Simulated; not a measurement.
# The potential step between two gates: 1T-PtTe2 bilayer, AA

Two oppositely charged gates put a neutral stack in a displacement field D. The voltage between them is D/ε₀ times an electrical distance, shorter than the real one because the stack screens.

Set-up. Plane waves with PAW datasets (the program's set soft_2), PBE-D3(BJ); isolated slab, charged sheets 5 Å from the outer atoms behind model barriers, atoms held. Voltages count from the uncharged case.

| run | D/ε₀ (V/nm) | step in an electron's potential, upper less lower gate (eV) |
| --- | --- | --- |
| run 1 | −1.810 | −1.352 |
| run 2 | 0.000 | 0.000 |
| run 3 | 0.905 | 0.676 |
| run 4 | 1.810 | 1.352 |
| run 5 | 2.714 | 2.028 |
| run 6 | 3.619 | ? |

Q: Estimate the withheld value from the rows shown.

A least-squares line through the 5 rows shown has slope 0.7471 and intercept 0.0000; no row lies more than 0.001 eV off it. The size of the slope, 0.747 nm, is the electrical distance; the sheets are 1.798 nm apart, and screening reaches beyond the outer atoms. At 3.619 it gives 0.7471 × 3.619 + 0.0000 = 2.704 eV, beyond the rows fitted. Rounding and scatter of the rows alone allow about ±0.001 eV there.

The run itself gives 2.703 eV: a miss of −0.001 eV, or 0.0 % of the value. Screening stays linear to within 1 % over this range.

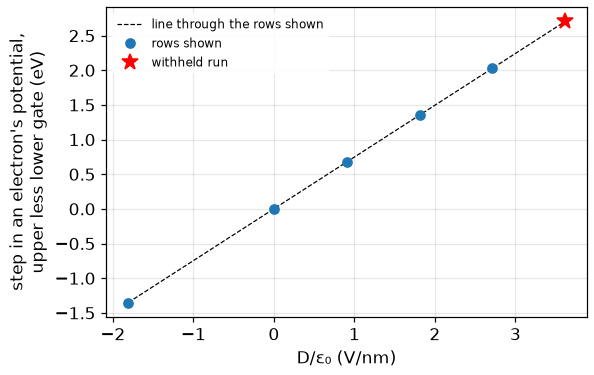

The fit and the withheld run.

Caveats: The gates are model sheets, not atoms. Spin-orbit coupling is left out, which changes the bands of elements this heavy.

Measured cost of this study's runs, whether or not they are used above (PBE-D3(BJ), Te2Pt, 6 atoms, cutoff 420 eV), all on 4 threads of Arm Neoverse V1, shared host:

| run | k-mesh | runs | wall time |
| --- | --- | --- | --- |
| cell relaxation | 12×12×1 | 1 | 93 s |
| SCF, bands and DOS | 24×24×1 | 3 | 2.2 to 2.4 min each |
| SCF and bands | 24×24×1 | 3 | 2.3 to 2.4 min each |
